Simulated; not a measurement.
**Geometry relaxation of AlGa3As4 (part 1 of 2)**

The run: geometry relaxation of AlGa3As4 (Cm, 8 atoms in the cell). Method and program: DFT, PBE, plane waves, PAW, no spin polarisation.

The structure was built on a prototype by a generator; it need not be a known phase. Figures and captions count atoms from 1; the log counts them from 0 in places.

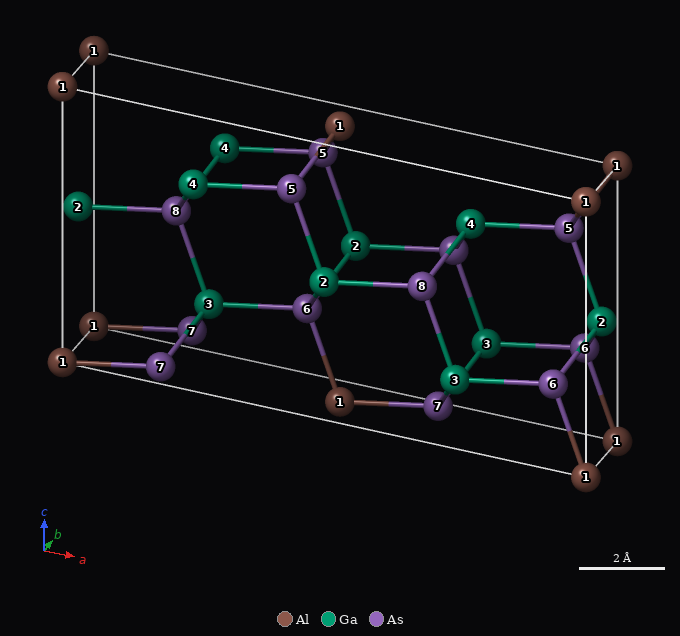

Figure 1. The structure as given in the input (ball-and-stick view of the cell 2 times as large as that of the calculation, set on its symmetry axes, seen slightly off an axis; atoms are numbered from 1 in the order of the input). An atom can appear more than once, as a periodic image.

## Input file
```yaml
crystal:
  lattice:
    - [6.4171779358, -1.9348519478, 0.0]
    - [6.4171779358, 1.9348519478, 0.0]
    - [-1.1667596247, 0.0, 6.6001891411]
  atoms:
    - { symbol: Al, position: [0.0, 0.0, 0.0] }
    - { symbol: Ga, position: [0.5, 0.5, 0.5] }
    - { symbol: Ga, position: [0.25, 0.25, 0.75] }
    - { symbol: Ga, position: [0.75, 0.75, 0.25] }
    - { symbol: As, position: [0.5625, 0.5625, 0.1875] }
    - { symbol: As, position: [0.0625, 0.0625, 0.6875] }
    - { symbol: As, position: [0.8125, 0.8125, 0.9375] }
    - { symbol: As, position: [0.3125, 0.3125, 0.4375] }
kpoints:
  mp_grid: { grid: [6, 6, 4] }
hamiltonian:
  xc: pbe
scf:
  occupations: { method: fermi_dirac, width: 0.02 }
relax:
  f_tol: 0.005
  cell: {}
```

Run on 4 threads of Arm Neoverse V1, 24 GiB of memory available, shared host.

Command:
```bash
dft run input.yaml --threads 4 --pin off --max-ram 6451MiB --backend cpu --events-out ev --progress --plain --runs-dir out
```

## The program's output
```
Engine: dft, aarch64-unknown-linux-gnu
Pseudopotentials: kind: paw
Pseudopotential: Al, paw, valence charge 3, recommended cutoff 420 eV (normal), Al.paw
Pseudopotential: Ga, paw, valence charge 13, recommended cutoff 420 eV (normal), Ga.paw
Pseudopotential: As, paw, valence charge 15, recommended cutoff 420 eV (normal), As.paw
Functional definition: PBE
  parameter kappa = 0.804
  parameter beta = 0.06672455060314922
  exchange = pbe_x(kappa = kappa, mu = beta*pi^2/3)
  correlation = pbe_c(beta = beta)
Crystal: 8 atoms, lattice volume = 163.900 Å³
Basis set: ecut = 420 eV, 3211 PW (Γ), exchange–correlation on 90×90×90 points (8 copies of the dense FFT grid, shifted against one another)
Bands: 62, of which v1, the nominal top of the filled ones, is band 51 counted from 1 (50 counted from 0)
Symmetry: 2 space group operations
Space group: Cm (ITA 8), of the structure as read, at distance tolerance 5.5e-5 Å
k-points: 47 of 144 (time reversal used)
Non-local potential: Al, projectors of the file, l = 0: 2, l = 1: 2, l = 2: 1
Non-local potential: Ga, projectors of the file, l = 0: 2, l = 1: 2, l = 2: 3, l = 3: 1
Non-local potential: As, projectors of the file, l = 0: 2, l = 1: 2, l = 2: 3, l = 3: 1
PAW form: soft (Blöchl's): semilocal exchange-correlation on the pseudo side does not see the compensation charge
PAW one-centre angular grid: Al, 110 points (default); XC on 64 Gauss nodes
PAW one-centre angular grid: Ga, 590 points (default); XC on 64 Gauss nodes
PAW one-centre angular grid: As, 590 points (default); XC on 64 Gauss nodes
Initial density: superposition of atomic densities (neutral atoms: chi_scale 0, normalization atom), corrected by the library's trained network
Initial wavefunctions: pseudopotential atomic-orbital guess
Functional: x = pbe(κ = 0.804, μ = 0.2195149727645171), c = pbe(β = 0.06672455060314922)
SCF iter   1: F=—  HF=-31313.303015 eV  |F-HF|=—  |Δ(HF+E_count)|=         —  Δρ=1.52e-3  dr2=6.96e-3  ethr=1.77e-3  ⟨swp⟩=6.3  Hψ=11000  notcnv=0  defer=6
preconditioner: auto → Resta (q_TF=auto, 2.521 Å⁻¹)  ε∞=3.6  [insulator: Δε(μ)=1.233 eV  Ē_g=14.156 eV  σ=0.020 eV  W_gap=1.00  n_scr=50 (ndim 8)  ℏωp=22.8 eV  f_vac=0.038  D(μ)=0.00/eV (n_scr^D=0)  ε∞_Penn≈3.6]
SCF iter   2: F=—  HF=-31313.297144 eV  |F-HF|=—  |Δ(HF+E_count)|=   5.87e-3  Δρ=9.66e-4  dr2=1.75e-3  ethr=6.83e-6  ⟨swp⟩=2.0  Hψ=5121  notcnv=0  defer=237
SCF iter   3: F=—  HF=-31313.296737 eV  |F-HF|=—  |Δ(HF+E_count)|=   4.07e-4  Δρ=3.86e-4  dr2=4.44e-4  ethr=1.72e-6  ⟨swp⟩=2.0  Hψ=4121  notcnv=0  defer=237
SCF iter   4: F=—  HF=-31313.296701 eV  |F-HF|=—  |Δ(HF+E_count)|=   3.56e-5  Δρ=1.60e-4  dr2=4.63e-5  ethr=4.36e-7  ⟨swp⟩=2.0  Hψ=3407  notcnv=0  defer=237
SCF iter   5: F=—  HF=-31313.296666 eV  |F-HF|=—  |Δ(HF+E_count)|=   3.51e-5  Δρ=4.21e-5  dr2=4.20e-6  ethr=4.54e-8  ⟨swp⟩=2.0  Hψ=4134  notcnv=0  defer=237
SCF iter   6: F=—  HF=-31313.296669 eV  |F-HF|=—  |Δ(HF+E_count)|=   3.56e-6  Δρ=1.30e-5  dr2=2.99e-7  ethr=4.12e-9  ⟨swp⟩=2.0  Hψ=5074  notcnv=0  defer=237
SCF iter   7: F=-31313.296669 eV  HF=-31313.296669 eV  |F-HF|=5.43e-8  |Δ(HF+E_count)|=   1.44e-7  Δρ=5.66e-6  dr2=3.79e-8  ethr=9.80e-11  ⟨swp⟩=5.0  Hψ=11279  notcnv=0
SCF 1 converged in 7 iterations: F = -31313.296669 eV  dr2 = 3.79e-8
  greatest PAW one-centre occupation: 0.999 electrons in one spin orbital (limit 2), on the As atom at site 7 (counted from 0), in its partial waves of l = 2
relax step   1: F+E_penalty+E_count = -31313.29666937 eV  Δ(F+E_penalty+E_count) = +0.000e0 eV  max|allowed force component| = 8.263e-2 eV/Å  Δτ_max = 0.0000 Å  P = +12.484 GPa  Ω = 163.900 Å³  (7 SCF iters, dr2 threshold 1.00e-7 eV, accepted)
Crystal: 8 atoms, lattice volume = 183.223 Å³
Basis set: ecut = 420 eV, 3567 PW (Γ), exchange–correlation on 90×90×90 points (8 copies of the dense FFT grid, shifted against one another)
Initial density: handed on by an earlier stage of this run
Initial wavefunctions: those handed on with the density
iter 1 solved again at ethr=5.25e-5 eV; its pass at ethr=3.10e-3 eV (dr2=5.35e-2 eV) is discarded
SCF iter   1: F=—  HF=-31314.115780 eV  |F-HF|=—  |Δ(HF+E_count)|=         —  Δρ=4.56e-3  dr2=5.35e-2  ethr=5.25e-5  ⟨swp⟩=2.7  Hψ=15163  notcnv=0
preconditioner: auto → Resta (q_TF=auto, 2.475 Å⁻¹)  ε∞=3.5  [insulator: Δε(μ)=0.697 eV  Ē_g=13.659 eV  σ=0.020 eV  W_gap=1.00  n_scr=50 (ndim 8)  ℏωp=21.6 eV  f_vac=0.087  D(μ)=0.00/eV (n_scr^D=0)  ε∞_Penn≈3.5]
SCF iter   2: F=—  HF=-31314.112645 eV  |F-HF|=—  |Δ(HF+E_count)|=   3.13e-3  Δρ=2.86e-3  dr2=2.10e-2  ethr=5.24e-5  ⟨swp⟩=2.2  Hψ=3439  notcnv=0
SCF iter   3: F=—  HF=-31314.115868 eV  |F-HF|=—  |Δ(HF+E_count)|=   3.22e-3  Δρ=5.68e-4  dr2=9.09e-4  ethr=2.06e-5  ⟨swp⟩=2.3  Hψ=4198  notcnv=0
SCF iter   4: F=—  HF=-31314.116295 eV  |F-HF|=—  |Δ(HF+E_count)|=   4.27e-4  Δρ=3.17e-4  dr2=1.99e-4  ethr=8.91e-7  ⟨swp⟩=2.0  Hψ=5313  notcnv=0
SCF iter   5: F=—  HF=-31314.116537 eV  |F-HF|=—  |Δ(HF+E_count)|=   2.42e-4  Δρ=9.56e-5  dr2=2.37e-5  ethr=1.95e-7  ⟨swp⟩=2.0  Hψ=5076  notcnv=0
SCF iter   6: F=-31314.116594 eV  HF=-31314.116592 eV  |F-HF|=1.75e-6  |Δ(HF+E_count)|=   5.45e-5  Δρ=2.31e-5  dr2=7.91e-7  ethr=7.84e-10  ⟨swp⟩=4.0  Hψ=13659  notcnv=0
SCF 2 converged in 6 iterations: F = -31314.116594 eV  dr2 = 7.91e-7
relax step   2: F+E_penalty+E_count = -31314.11659362 eV  Δ(F+E_penalty+E_count) = -8.199e-1 eV  max|allowed force component| = 2.100e-2 eV/Å  Δτ_max = 0.0065 Å  P = +2.147 GPa  Ω = 183.223 Å³  energy of the carried Pulay correction = -4.598e-3 eV  (6 SCF iters, dr2 threshold 8.00e-7 eV, accepted)
Crystal: 8 atoms, lattice volume = 187.822 Å³
Basis set: ecut = 420 eV, 3687 PW (Γ), exchange–correlation on 90×90×90 points (8 copies of the dense FFT grid, shifted against one another)
iter 1 solved again at ethr=2.52e-6 eV; its pass at ethr=3.10e-3 eV (dr2=2.57e-3 eV) is discarded
SCF iter   1: F=—  HF=-31314.152312 eV  |F-HF|=—  |Δ(HF+E_count)|=         —  Δρ=9.59e-4  dr2=2.33e-3  ethr=2.52e-6  ⟨swp⟩=3.8  Hψ=15818  notcnv=0
preconditioner: auto → Resta (q_TF=auto, 2.464 Å⁻¹)  ε∞=3.5  [insulator: Δε(μ)=0.537 eV  Ē_g=13.561 eV  σ=0.020 eV  W_gap=1.00  n_scr=50 (ndim 8)  ℏωp=21.3 eV  f_vac=0.070  D(μ)=0.00/eV (n_scr^D=0)  ε∞_Penn≈3.5]
SCF iter   2: F=—  HF=-31314.152153 eV  |F-HF|=—  |Δ(HF+E_count)|=   1.59e-4  Δρ=5.91e-4  dr2=9.15e-4  ethr=2.28e-6  ⟨swp⟩=1.0  Hψ=2914  notcnv=0
SCF iter   3: F=—  HF=-31314.152274 eV  |F-HF|=—  |Δ(HF+E_count)|=   1.21e-4  Δρ=1.26e-4  dr2=4.55e-5  ethr=8.97e-7  ⟨swp⟩=2.0  Hψ=5072  notcnv=0
SCF iter   4: F=—  HF=-31314.152161 eV  |F-HF|=—  |Δ(HF+E_count)|=   1.13e-4  Δρ=7.20e-5  dr2=9.42e-6  ethr=4.46e-8  ⟨swp⟩=2.0  Hψ=5311  notcnv=0
SCF iter   5: F=—  HF=-31314.152179 eV  |F-HF|=—  |Δ(HF+E_count)|=   1.79e-5  Δρ=2.50e-5  dr2=1.27e-6  ethr=9.23e-9  ⟨swp⟩=2.0  Hψ=4371  notcnv=0
SCF iter   6: F=-31314.152181 eV  HF=-31314.152181 eV  |F-HF|=6.43e-8  |Δ(HF+E_count)|=   1.51e-6  Δρ=1.21e-5  dr2=2.49e-7  ethr=7.84e-10  ⟨swp⟩=5.0  Hψ=11727  notcnv=0
SCF 3 converged in 6 iterations: F = -31314.152181 eV  dr2 = 2.49e-7
relax step   3: F+E_penalty+E_count = -31314.15218065 eV  Δ(F+E_penalty+E_count) = -3.559e-2 eV  max|allowed force component| = 8.357e-3 eV/Å  Δτ_max = 0.0027 Å  P = +0.435 GPa  Ω = 187.822 Å³  energy of the carried Pulay correction = -5.618e-3 eV  (6 SCF iters, dr2 threshold 8.00e-7 eV, accepted)
Crystal: 8 atoms, lattice volume = 189.029 Å³
Basis set: ecut = 420 eV, 3693 PW (Γ), exchange–correlation on 90×90×90 points (8 copies of the dense FFT grid, shifted against one another)
iter 1 solved again at ethr=2.29e-7 eV; its pass at ethr=3.10e-3 eV (dr2=2.34e-4 eV) is discarded
SCF iter   1: F=—  HF=-31314.153702 eV  |F-HF|=—  |Δ(HF+E_count)|=         —  Δρ=2.53e-4  dr2=1.59e-4  ethr=2.29e-7  ⟨swp⟩=3.0  Hψ=14564  notcnv=0
preconditioner: auto → Resta (q_TF=auto, 2.462 Å⁻¹)  ε∞=3.5  [insulator: Δε(μ)=0.492 eV  Ē_g=13.539 eV  σ=0.020 eV  W_gap=1.00  n_scr=50 (ndim 8)  ℏωp=21.3 eV  f_vac=0.066  D(μ)=0.00/eV (n_scr^D=0)  ε∞_Penn≈3.5]
SCF iter   2: F=—  HF=-31314.153629 eV  |F-HF|=—  |Δ(HF+E_count)|=   7.25e-5  Δρ=1.55e-4  dr2=6.29e-5  ethr=1.56e-7  ⟨swp⟩=1.0  Hψ=2914  notcnv=0
SCF iter   3: F=—  HF=-31314.153637 eV  |F-HF|=—  |Δ(HF+E_count)|=   7.67e-6  Δρ=3.03e-5  dr2=2.42e-6  ethr=6.17e-8  ⟨swp⟩=2.0  Hψ=4605  notcnv=0
SCF iter   4: F=—  HF=-31314.153637 eV  |F-HF|=—  |Δ(HF+E_count)|=   2.37e-7  Δρ=1.86e-5  dr2=6.85e-7  ethr=5.08e-10  ⟨swp⟩=5.0  Hψ=12690  notcnv=0
SCF iter   5: F=-31314.153638 eV  HF=-31314.153638 eV  |F-HF|=9.37e-8  |Δ(HF+E_count)|=   1.09e-6  Δρ=5.74e-6  dr2=9.06e-8  ethr=5.08e-10  ⟨swp⟩=5.0  Hψ=10492  notcnv=0
SCF 4 converged in 5 iterations: F = -31314.153638 eV  dr2 = 9.06e-8
relax step   4: F+E_penalty+E_count = -31314.15363825 eV  Δ(F+E_penalty+E_count) = -1.458e-3 eV  max|allowed force component| = 2.412e-3 eV/Å  Δτ_max = 0.0014 Å  P = +0.021 GPa  Ω = 189.029 Å³  energy of the carried Pulay correction = -5.881e-3 eV  (5 SCF iters, dr2 threshold 5.18e-7 eV, accepted)
Basis set: ecut = 420 eV, 3693 PW (Γ), exchange–correlation on 96×96×96 points (8 copies of the dense FFT grid, shifted against one another)
Initial wavefunctions: pseudopotential atomic-orbital guess (no wavefunctions were taken with the density)
iter 1 solved again at ethr=2.95e-7 eV; its pass at ethr=3.10e-3 eV (dr2=3.00e-4 eV) is discarded
SCF iter   1: F=—  HF=-31314.130657 eV  |F-HF|=—  |Δ(HF+E_count)|=         —  Δρ=1.01e-3  dr2=6.09e-5  ethr=2.95e-7  ⟨swp⟩=2.9  Hψ=17281  notcnv=0
preconditioner: auto → Resta (q_TF=auto, 2.462 Å⁻¹)  ε∞=3.5  [insulator: Δε(μ)=0.495 eV  Ē_g=13.543 eV  σ=0.020 eV  W_gap=1.00  n_scr=50 (ndim 8)  ℏωp=21.3 eV  f_vac=0.065  D(μ)=0.00/eV (n_scr^D=0)  ε∞_Penn≈3.5]
SCF iter   2: F=—  HF=-31314.153766 eV  |F-HF|=—  |Δ(HF+E_count)|=   2.31e-2  Δρ=5.14e-4  dr2=1.37e-5  ethr=5.97e-8  ⟨swp⟩=2.0  Hψ=4128  notcnv=0
SCF iter   3: F=—  HF=-31314.161491 eV  |F-HF|=—  |Δ(HF+E_count)|=   7.73e-3  Δρ=7.97e-5  dr2=8.91e-7  ethr=1.35e-8  ⟨swp⟩=2.0  Hψ=3666  notcnv=0
SCF iter   4: F=—  HF=-31314.161708 eV  |F-HF|=—  |Δ(HF+E_count)|=   2.17e-4  Δρ=1.43e-5  dr2=2.53e-7  ethr=8.74e-10  ⟨swp⟩=2.0  Hψ=4371  notcnv=0
SCF iter   5: F=—  HF=-31314.161709 eV  |F-HF|=—  |Δ(HF+E_count)|=   1.08e-6  Δρ=3.66e-6  dr2=4.96e-8  ethr=2.48e-10  ⟨swp⟩=2.0  Hψ=4371  notcnv=0
SCF iter   6: F=—  HF=-31314.161709 eV  |F-HF|=—  |Δ(HF+E_count)|=   6.63e-8  Δρ=1.05e-6  dr2=3.23e-9  ethr=4.87e-11  ⟨swp⟩=2.0  Hψ=3666  notcnv=0
SCF iter   7: F=—  HF=-31314.161709 eV  |F-HF|=—  |Δ(HF+E_count)|=   7.61e-9  Δρ=4.10e-7  dr2=3.95e-10  ethr=3.16e-12  ⟨swp⟩=2.0  Hψ=4982  notcnv=0
SCF iter   8: F=-31314.161709 eV  HF=-31314.161709 eV  |F-HF|=3.13e-10  |Δ(HF+E_count)|=   1.30e-9  Δρ=1.71e-7  dr2=2.28e-11  ethr=1.00e-12  ⟨swp⟩=4.3  Hψ=10090  notcnv=0
SCF 5 converged in 8 iterations: F = -31314.161709 eV  dr2 = 2.28e-11
relax step   5: F+E_penalty+E_count = -31314.16170908 eV  Δ(F+E_penalty+E_count) = -8.071e-3 eV  max|allowed force component| = 2.396e-3 eV/Å  Δτ_max = 0.0000 Å  P = +0.065 GPa  Ω = 189.029 Å³  stress off target by 7.40e-2 GPa  SCF on the basis re-selected at this cell (its energy is not comparable with the rows above)  (8 SCF iters)
basis re-selected at this cell: Δ(F+E_penalty+E_count) = -8.071e-3 eV, ΔP = +0.043 GPa vs the last step (what re-selecting the basis moved, of the pressure what is left beyond the Pulay correction that the steps carried, after the strain that the cell walked since its last selection, with what the two solves' SCF thresholds leave and, on support functions, any second-order correction that the steps lacked; it is no measure of the basis error at this ecutwfc). The dense FFT grid was sized anew with the basis: this SCF ran on 48×48×48 points, the steps before it on 45×45×45, so part of this shift can come from that change (see relax.cell in the input reference). This SCF's stress stands 7.40e-2 GPa from its target on what of the cell is left free (relax.cell.stress_tol is 5.00e-2 GPa) and its largest allowed force component is 2.40e-3 eV/Å (relax.f_tol is 5.00e-3 eV/Å): not within both, so this SCF does not close the relaxation
Crystal: 8 atoms, lattice volume = 189.224 Å³
iter 1 solved again at ethr=6.12e-9 eV; its pass at ethr=3.10e-3 eV (dr2=6.24e-6 eV) is discarded
SCF iter   1: F=—  HF=-31314.161664 eV  |F-HF|=—  |Δ(HF+E_count)|=         —  Δρ=6.45e-5  dr2=6.47e-6  ethr=6.12e-9  ⟨swp⟩=2.5  Hψ=11569  notcnv=0
preconditioner: auto → Resta (q_TF=auto, 2.461 Å⁻¹)  ε∞=3.5  [insulator: Δε(μ)=0.488 eV  Ē_g=13.535 eV  σ=0.020 eV  W_gap=1.00  n_scr=50 (ndim 8)  ℏωp=21.3 eV  f_vac=0.066  D(μ)=0.00/eV (n_scr^D=0)  ε∞_Penn≈3.5]
SCF iter   2: F=—  HF=-31314.161712 eV  |F-HF|=—  |Δ(HF+E_count)|=   4.72e-5  Δρ=3.59e-5  dr2=2.33e-6  ethr=6.12e-9  ⟨swp⟩=1.1  Hψ=2917  notcnv=0
SCF iter   3: F=—  HF=-31314.161712 eV  |F-HF|=—  |Δ(HF+E_count)|=   8.15e-8  Δρ=5.48e-6  dr2=9.20e-8  ethr=2.29e-9  ⟨swp⟩=2.0  Hψ=3638  notcnv=0
SCF iter   4: F=—  HF=-31314.161712 eV  |F-HF|=—  |Δ(HF+E_count)|=   6.97e-9  Δρ=3.19e-6  dr2=1.93e-8  ethr=1.34e-11  ⟨swp⟩=4.1  Hψ=10320  notcnv=0
SCF iter   5: F=-31314.161712 eV  HF=-31314.161712 eV  |F-HF|=3.25e-9  |Δ(HF+E_count)|=   2.24e-8  Δρ=1.07e-6  dr2=2.85e-9  ethr=1.34e-11  ⟨swp⟩=4.0  Hψ=9993  notcnv=0
SCF 6 converged in 5 iterations: F = -31314.161712 eV  dr2 = 2.85e-9
```

Time and hardware: the PBE relaxation behind this (8 atoms in its input) needed 74 s of wall time on 4 threads of Arm Neoverse V1. The machine was shared with other jobs. The program was a development build.
